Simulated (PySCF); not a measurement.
C₃H₉ClOSi

Input

```
{"job": {"kind": "nmr", "xc": "PBE0", "basis": "pcSseg-1"}, "charge": 0, "multiplicity": 1}
C     -1.430537     0.875815    -1.004931
C     -0.479718    -0.163620    -0.422152
C     -0.977481    -0.699071     0.915852
O      0.777246     0.446010    -0.242651
Si     2.267775    -0.111150    -0.477665
Cl     3.396337     1.447279     0.048492
H     -2.401320     0.429621    -1.200952
H     -1.024892     1.267152    -1.934379
H     -1.548191     1.698528    -0.304475
H     -0.373337    -0.998501    -1.128440
H     -0.271442    -1.424529     1.313002
H     -1.072194     0.118537     1.626023
H     -1.945251    -1.176984     0.791468
H      2.497240    -0.444997    -1.881866
H      2.581353    -1.256102     0.375107
```

Launched as:

```sh
OMP_NUM_THREADS=1 python probes_run.py task.json out
```

Geometry: GFN2-xTB.

These are results of PySCF, PBE0/pcSseg-1, SCF density, gas phase, non-relativistic, not measurements.

> What can the converged electron density and electron localisation function tell about the bonding?

C–O (1.41 Å): the density is about 2 e/Å³ at the midpoint, with its minimum of 1.7 e/Å³ about 0.5 Å from C; the ELF peaks at about 0.90 between the atoms, as expected for a shared but strongly polarised pair.
Si–O (1.61 Å): ρ is about 1.2 e/Å³ halfway; the ELF peaks at about 0.85 between the atoms (a polar covalent bond).
Si–Cl (1.99 Å): ρ at the midpoint is about 1 e/Å³; the ELF peaks at about 0.90 between the atoms, as expected for a polar covalent bond.

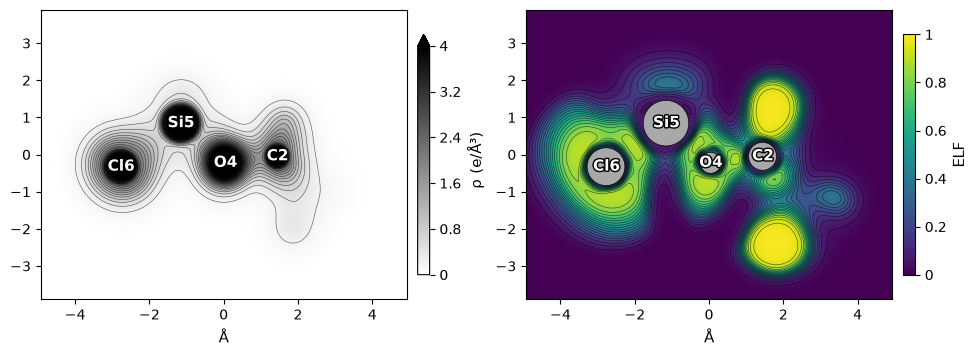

Computed electron density and electron localisation function on the plane of atoms C2, O4 and Si5, in this order. Grey discs cover the atomic cores in the ELF map. 

Cost: the PBE0/pcSseg-1 NMR shielding run behind this (15 atoms in its input) took 23 s (wall time) on one thread of Arm Neoverse V1, with a peak memory of 0.78 GiB. The host was shared, so the time is rough.
